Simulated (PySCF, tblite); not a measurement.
# C₅H₁₁N: changes of charge, part 2 of 2

tblite 0.8.0 and PySCF 2.14.0. Atoms count from 0. The steps go on from the part before.

## Step 9: Geometry optimisation at PBE0-D3(BJ)/def2-SVP

This step treats C₅H₁₁N+ (doublet), labelled `C[C@H]1CCC[NH+]1` (the label fixes atoms and charge, not where charge and spin sit).

What the job is given:

```
{"job": {"xc": "PBE0", "basis": "def2-SVP", "d3": "d3bj", "grid": 1, "kind": "geom"}, "charge": 1, "multiplicity": 2}
C     -1.845988     0.712051     0.750988
C     -0.613589     0.514289    -0.125637
C      0.758314     0.727057     0.533348
C      1.686617    -0.160483    -0.302446
C      0.776488    -1.321123    -0.702386
N     -0.518366    -0.771748    -0.693714
H     -2.767774     0.594682     0.186207
H     -1.831756     1.713547     1.170882
H     -1.843460    -0.011520     1.563643
H     -0.713627     1.242867    -0.957312
H      0.714536     0.380310     1.567074
H      1.064247     1.769012     0.536167
H      2.022631     0.369059    -1.195336
H      2.563390    -0.486283     0.249492
H      1.014947    -1.784636    -1.668596
H      0.838845    -2.144196     0.032866
H     -1.334062    -1.292982    -0.986428
```

The log of the run:

```text
step   0  E = -251.14979604  max force = 0.019946
step   1  E = -251.15236890  max force = 0.003057
step   2  E = -251.15242435  max force = 0.000247
step   3  E = -251.15242726  max force = 0.000165
optimisation converged
```

Run time: 69 s. Hardware: 1 thread of Arm Neoverse N1, shared host; peak memory 0.57 GiB.

The steps of the relaxation:

```tsv
step	energy from step 0 (eV)	largest force component (eV/Å)
0	0.0000	1.0257
1	-0.0700	0.1572
2	-0.0715	0.0127
3	-0.0716	0.0085
```

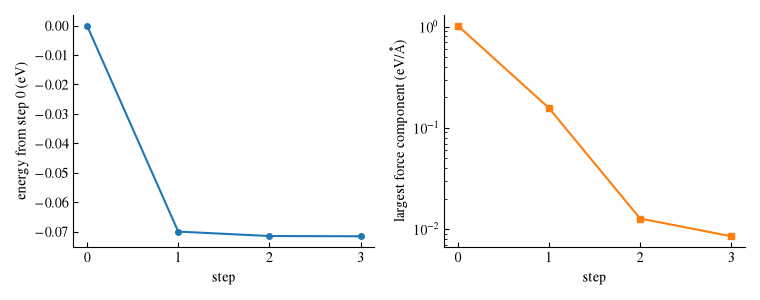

Energy and force, step by step.

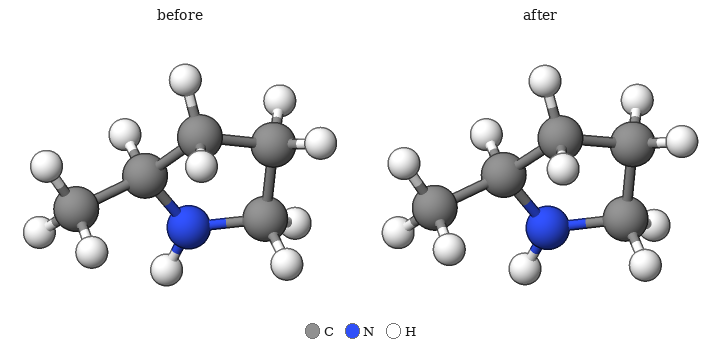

Before and after, at one scale.

Close pairs (by a distance rule), those that changed most:

```tsv
bond	before (Å)	after (Å)	change (Å)
C1–N5	1.409	1.439	+0.029
C4–N5	1.407	1.429	+0.022
N5–H16	1.011	1.025	+0.013
C0–H7	1.086	1.099	+0.012
C0–H6	1.087	1.100	+0.012
C0–H8	1.088	1.100	+0.012
C2–H10	1.091	1.103	+0.011
C2–H11	1.086	1.097	+0.011
```

The final coordinates are the input of the step that follows.

```tsv
at the end point	value
point group (found at 0.08 Å tolerance)	C1
rotational constants (GHz, main isotopes)	6.509, 3.071, 2.317
⟨S²⟩	0.755
```

## Step 10: Single point (C₅H₁₁N): M06-2X/ma-def2-SVP

Geometry: PBE0-D3(BJ)/def2-SVP, that of another charge or spin state.

What the job is given:

```
{"job": {"kind": "sp", "xc": "M06-2X", "basis": "ma-def2-SVP", "grid": 3}, "charge": 0, "multiplicity": 1}
C     -1.845748     0.736600     0.765556
C     -0.611628     0.533546    -0.098156
C      0.768246     0.698680     0.548574
C      1.685003    -0.157963    -0.323636
C      0.789945    -1.333153    -0.710443
N     -0.527182    -0.779668    -0.679358
H     -2.777190     0.593410     0.198622
H     -1.842153     1.768045     1.143565
H     -1.834876     0.053288     1.627047
H     -0.685719     1.218669    -0.978812
H      0.727869     0.314189     1.581156
H      1.071106     1.752219     0.597529
H      1.990545     0.387432    -1.230178
H      2.597283    -0.485406     0.190369
H      0.984844    -1.818575    -1.683119
H      0.817317    -2.154741     0.041519
H     -1.349041    -1.277101    -1.036127
```

The log of the run:

```text
coarse grid: 58216 points
cycle   1  E = -251.5534762072  dE =  9.269e-01  |g| = 2.945e-01  |ddm| = 4.605e+00
cycle   2  E = -251.5664677543  dE = -1.299e-02  |g| = 2.392e-01  |ddm| = 9.636e-01
cycle   3  E = -251.5789804645  dE = -1.251e-02  |g| = 5.153e-02  |ddm| = 4.807e-01
cycle   4  E = -251.5795152282  dE = -5.348e-04  |g| = 1.867e-02  |ddm| = 9.458e-02
cycle   5  E = -251.5795992139  dE = -8.399e-05  |g| = 2.066e-03  |ddm| = 3.157e-02
cycle   6  E = -251.5796003611  dE = -1.147e-06  |g| = 4.550e-04  |ddm| = 5.825e-03
final grid: 192384 points
cycle   7  E = -251.5793354724  dE = -5.555e-06  |g| = 1.657e-03  |ddm| = 2.178e-02
cycle   8  E = -251.5793356776  dE = -2.052e-07  |g| = 1.528e-03  |ddm| = 5.454e-03
cycle   9  E = -251.5793362743  dE = -5.967e-07  |g| = 1.293e-04  |ddm| = 2.779e-03
cycle  10  E = -251.5793362775  dE = -3.255e-09  |g| = 8.232e-05  |ddm| = 4.868e-04
converged SCF energy = -251.5793362775
```

Run time: 26 s. Hardware: 1 thread of Arm Neoverse N1, shared host; peak memory 0.6 GiB.

## Step 11: Single point (C₅H₁₁N+ (doublet), C[C@H]1CCC[NH+]1): M06-2X/ma-def2-SVP

Geometry: PBE0-D3(BJ)/def2-SVP.

The job, as its differences from that of step 10:

```diff
@@ -1,2 +1,2 @@
-{"job": {"kind": "sp", "xc": "M06-2X", "basis": "ma-def2-SVP", "grid": 3}, "charge": 0, "multiplicity": 1}
+{"job": {"kind": "sp", "xc": "M06-2X", "basis": "ma-def2-SVP", "grid": 3}, "charge": 1, "multiplicity": 2}
 C     -1.845748     0.736600     0.765556
```

The log of the run:

```text
final grid: 192384 points
cycle   1  E = -251.2170929992  dE =  1.075e-02  |g| = 4.244e-01  |ddm| = 1.102e+00
cycle   2  E = -251.1913926700  dE =  2.570e-02  |g| = 4.854e-01  |ddm| = 9.934e-01
cycle   3  E = -251.2982631952  dE = -1.069e-01  |g| = 1.654e-02  |ddm| = 5.467e-01
cycle   4  E = -251.2985641732  dE = -3.010e-04  |g| = 1.384e-02  |ddm| = 4.487e-02
cycle   5  E = -251.2987008884  dE = -1.367e-04  |g| = 4.388e-03  |ddm| = 2.010e-02
cycle   6  E = -251.2987412106  dE = -4.032e-05  |g| = 1.880e-03  |ddm| = 1.457e-02
cycle   7  E = -251.2987468394  dE = -5.629e-06  |g| = 6.392e-04  |ddm| = 6.641e-03
cycle   8  E = -251.2987471781  dE = -3.387e-07  |g| = 1.959e-04  |ddm| = 1.464e-03
cycle   9  E = -251.2987472124  dE = -3.433e-08  |g| = 5.748e-05  |ddm| = 5.393e-04
cycle  10  E = -251.2987472181  dE = -5.753e-09  |g| = 2.793e-05  |ddm| = 2.077e-04
converged SCF energy = -251.2987472181
```

Run time: 68 s. Hardware: 1 thread of Arm Neoverse N1, shared host; peak memory 0.61 GiB.

## Step 12: Single point (C₅H₁₁N): M06-2X/ma-def2-SVP in tetrahydrofuran

Geometry: PBE0-D3(BJ)/def2-SVP.

What the job is given:

```
{"job": {"kind": "sp", "xc": "M06-2X", "basis": "ma-def2-SVP", "grid": 3, "solvent": "tetrahydrofuran"}, "charge": 0, "multiplicity": 1}
C     -1.817568     0.774418     0.795009
C     -0.654811     0.397372    -0.099555
C      0.728437     0.785618     0.442421
C      1.684443    -0.290748    -0.110828
C      0.766865    -1.249735    -0.882050
N     -0.520370    -1.040192    -0.254374
H     -2.777408     0.448149     0.363599
H     -1.871476     1.864637     0.937359
H     -1.706216     0.293696     1.779252
H     -0.788536     0.901403    -1.086437
H      0.709462     0.757809     1.542984
H      1.007894     1.807298     0.146074
H      2.468729     0.126363    -0.759056
H      2.189886    -0.817553     0.711249
H      0.771353    -0.979655    -1.961817
H      1.084323    -2.302011    -0.807781
H     -1.289618    -1.451025    -0.777417
```

The log of the run:

```text
final grid: 192384 points
cycle   1  E = -251.5938388452  dE = -3.775e-04  |g| = 1.324e-02  |ddm| = 3.686e-01
cycle   2  E = -251.5938635549  dE = -2.471e-05  |g| = 1.221e-02  |ddm| = 6.543e-02
cycle   3  E = -251.5938970811  dE = -3.353e-05  |g| = 1.847e-03  |ddm| = 2.107e-02
cycle   4  E = -251.5938984106  dE = -1.329e-06  |g| = 7.096e-04  |ddm| = 9.193e-03
cycle   5  E = -251.5938986456  dE = -2.350e-07  |g| = 2.487e-04  |ddm| = 4.891e-03
cycle   6  E = -251.5938986640  dE = -1.844e-08  |g| = 3.230e-05  |ddm| = 5.003e-04
cycle   7  E = -251.5938986645  dE = -4.696e-10  |g| = 1.399e-05  |ddm| = 1.941e-04
converged SCF energy = -251.5938986645
```

It took 31 s on 1 thread of Arm Neoverse N1, shared host; peak memory 0.76 GiB.

## Step 13: Single point (C₅H₁₁N+ (doublet), C[C@H]1CCC[NH+]1): M06-2X/ma-def2-SVP in tetrahydrofuran

Geometry: PBE0-D3(BJ)/def2-SVP.

What the job is given:

```
{"job": {"kind": "sp", "xc": "M06-2X", "basis": "ma-def2-SVP", "grid": 3, "solvent": "tetrahydrofuran"}, "charge": 1, "multiplicity": 2}
C     -1.845748     0.736600     0.765556
C     -0.611628     0.533546    -0.098156
C      0.768246     0.698680     0.548574
C      1.685003    -0.157963    -0.323636
C      0.789945    -1.333153    -0.710443
N     -0.527182    -0.779668    -0.679358
H     -2.777190     0.593410     0.198622
H     -1.842153     1.768045     1.143565
H     -1.834876     0.053288     1.627047
H     -0.685719     1.218669    -0.978812
H      0.727869     0.314189     1.581156
H      1.071106     1.752219     0.597529
H      1.990545     0.387432    -1.230178
H      2.597283    -0.485406     0.190369
H      0.984844    -1.818575    -1.683119
H      0.817317    -2.154741     0.041519
H     -1.349041    -1.277101    -1.036127
```

The log of the run:

```text
final grid: 192384 points
cycle   1  E = -251.3795950673  dE = -1.071e-03  |g| = 1.391e-02  |ddm| = 2.189e-01
cycle   2  E = -251.3796443969  dE = -4.933e-05  |g| = 1.238e-02  |ddm| = 5.816e-02
cycle   3  E = -251.3797184508  dE = -7.405e-05  |g| = 1.923e-03  |ddm| = 1.544e-02
cycle   4  E = -251.3797220575  dE = -3.607e-06  |g| = 7.764e-04  |ddm| = 4.988e-03
cycle   5  E = -251.3797230811  dE = -1.024e-06  |g| = 4.641e-04  |ddm| = 2.519e-03
cycle   6  E = -251.3797233650  dE = -2.839e-07  |g| = 1.352e-04  |ddm| = 1.165e-03
cycle   7  E = -251.3797234127  dE = -4.773e-08  |g| = 4.090e-05  |ddm| = 6.631e-04
cycle   8  E = -251.3797234139  dE = -1.222e-09  |g| = 1.050e-05  |ddm| = 8.108e-05
converged SCF energy = -251.3797234139
```

Wall time 58 s (1 thread of Arm Neoverse N1, shared host); peak memory 0.76 GiB.

## Step 14: Changes of charge: M06-2X/ma-def2-SVP

This step combines the energies above: geometries from PBE0-D3(BJ)/def2-SVP, zero-point and thermal terms from GFN2-xTB.

What the job is given:

```
{"job": {"kind": "rx", "dirs": [1], "geom": {"xc": "PBE0", "basis": "def2-SVP", "d3": "d3bj", "grid": 1}, "level": {"xc": "M06-2X", "basis": "ma-def2-SVP", "grid": 3, "solvents": ["tetrahydrofuran"]}}, "charge": 0, "multiplicity": 1}
C     -1.817568     0.774418     0.795009
C     -0.654811     0.397372    -0.099555
C      0.728437     0.785618     0.442421
C      1.684443    -0.290748    -0.110828
C      0.766865    -1.249735    -0.882050
N     -0.520370    -1.040192    -0.254374
H     -2.777408     0.448149     0.363599
H     -1.871476     1.864637     0.937359
H     -1.706216     0.293696     1.779252
H     -0.788536     0.901403    -1.086437
H      0.709462     0.757809     1.542984
H      1.007894     1.807298     0.146074
H      2.468729     0.126363    -0.759056
H      2.189886    -0.817553     0.711249
H      0.771353    -0.979655    -1.961817
H      1.084323    -2.302011    -0.807781
H     -1.289618    -1.451025    -0.777417
```

Output (the driver's rows laid out field by field):

```text
ionisation and electron attachment, M06-2X/ma-def2-SVP // PBE0-D3(BJ)/def2-SVP

row 1
  change                  oxidation
  charge                  1
  multiplicity            2
  vertical_ev             8.7623
  vertical_s2             0.755
  formula                 C5H11N
  smiles                  C[C@H]1CCC[NH+]1
  kept                    yes
  pieces                  1
  point_group             C1
  adiabatic_electronic_ev 7.9154
  adiabatic_ev            7.8228
  free_energy_ev          7.8162
  s2                      0.755
  bonds_moved             4 5 1.447 1.429; 2 3 1.542 1.528; 1 5 1.452 1.439; 4 15 1.102 1.114
  spin_on                 5 N 0.832
  charge_moved            5 N 0.421; 14 H 0.111; 9 H 0.11; 16 H 0.088
  vertical_back_ev        7.6352
  relaxation_parent_ev    0.2801
  relaxation_ion_ev       0.8469
  reorganisation_ev       1.127
  solution                solvent tetrahydrofuran, absolute_potential_v 5.7288, solvation_parent_kj -11.2, solvation_ion_kj -212.6
```

Wall time 7.2 min (1 thread of Arm Neoverse N1, shared host); peak memory 0.76 GiB.

Energy taken up on oxidation, or given off on reduction (eV; adiabatic with zero-point energy):

```tsv
change	product	vertical	adiabatic	free energy	reorganisation	⟨S²⟩
oxidation (multiplicity 2)	C[C@H]1CCC[NH+]1	8.76	7.82	7.82	1.13	0.76
```

On oxidation to multiplicity 2 charge changes most on N5 (+0.42 e), H14 (+0.11 e), H9 (+0.11 e); the spin sits on N5 (0.83); the bond C4–N5 goes from 1.447 to 1.429 Å; the absolute potential is 5.73 V in tetrahydrofuran.

## Step 15: Results

What follows sums up all 2 parts.

| quantity | value |
| --- | --- |
| strongest single infrared mode (GFN2-xTB) | 2816 cm⁻¹, 117 km/mol |
| zero-point energy (GFN2-xTB) | 96.9 kcal/mol |
| point group | C1 |
| rotational constants (main isotopes) | 6.53, 3.09, 2.32 GHz |
| ionisation energy (M06-2X/ma-def2-SVP) | vertical 8.76 eV, adiabatic 7.82 eV |

In words: The lowest mode is slightly imaginary (20i cm⁻¹), a soft motion within the noise of the Hessian, so the minimum is not strictly shown. The strongest single mode, at 2816 cm⁻¹, moves mainly H14. Unscaled tight-binding wavenumbers are off by several per cent, some by more. Its intensities can rank the bands wrongly. The optimisation took 6 steps and gained 0.037 eV; among the close pairs (by a distance rule), C0–H8 changed most, from 1.087 to 1.101 Å (PBE0/def2-SVP). At M06-2X/ma-def2-SVP, relaxation with the zero-point term after oxidation moves the energy taken up from 8.76 eV (vertical) to 7.82 eV (adiabatic, with zero-point energy).
